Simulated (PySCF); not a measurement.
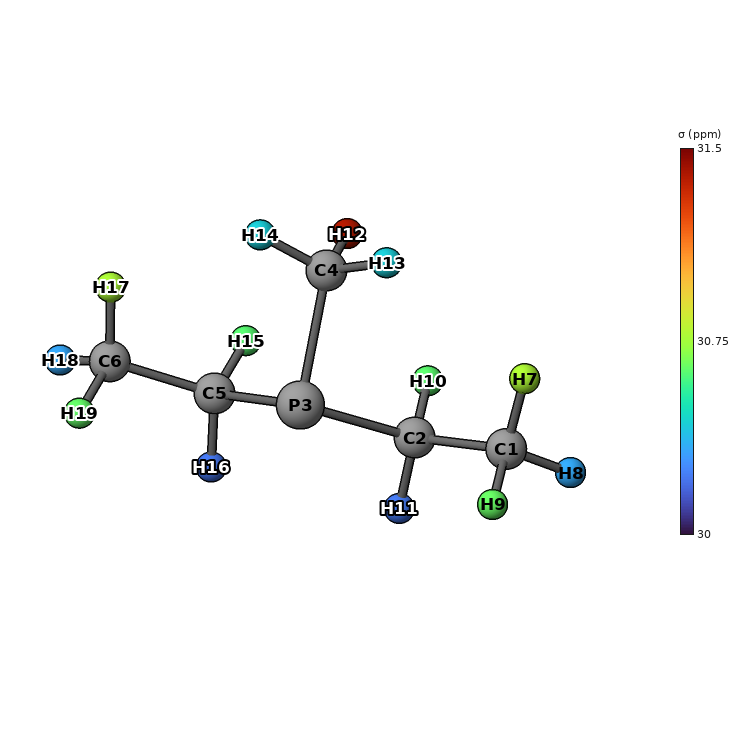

Atoms are coloured by their isotropic NMR shieldings (H only, the others grey). The geometry was computed by an optimisation with GFN2-xTB. No frequency run is at hand to confirm it as a minimum. Method: GIAO PBE0/pcSseg-1 NMR shielding, non-relativistic, gas phase (PySCF 2.14.0).

Give the isotropic NMR shieldings of the H atoms atom by atom.

```json
{"atom": "H7", "σ (ppm)": "30.78"}
{"atom": "H8", "σ (ppm)": "30.34"}
{"atom": "H9", "σ (ppm)": "30.65"}
{"atom": "H10", "σ (ppm)": "30.63"}
{"atom": "H11", "σ (ppm)": "30.22"}
{"atom": "H12", "σ (ppm)": "31.39"}
{"atom": "H13", "σ (ppm)": "30.43"}
{"atom": "H14", "σ (ppm)": "30.43"}
{"atom": "H15", "σ (ppm)": "30.63"}
{"atom": "H16", "σ (ppm)": "30.22"}
{"atom": "H17", "σ (ppm)": "30.77"}
{"atom": "H18", "σ (ppm)": "30.33"}
{"atom": "H19", "σ (ppm)": "30.65"}
```

The geometry is semi-empirical. Around P such bond lengths and angles can be off by a tenth of an ångström or more and by several degrees, and values that hang on the shape move with them.

Time and hardware: the PBE0/pcSseg-1 NMR shielding run behind this (19 atoms in its input) needed 36 s (wall time) on one thread of Arm Neoverse N1, with a peak memory of 0.79 GiB. The host was shared with other jobs.
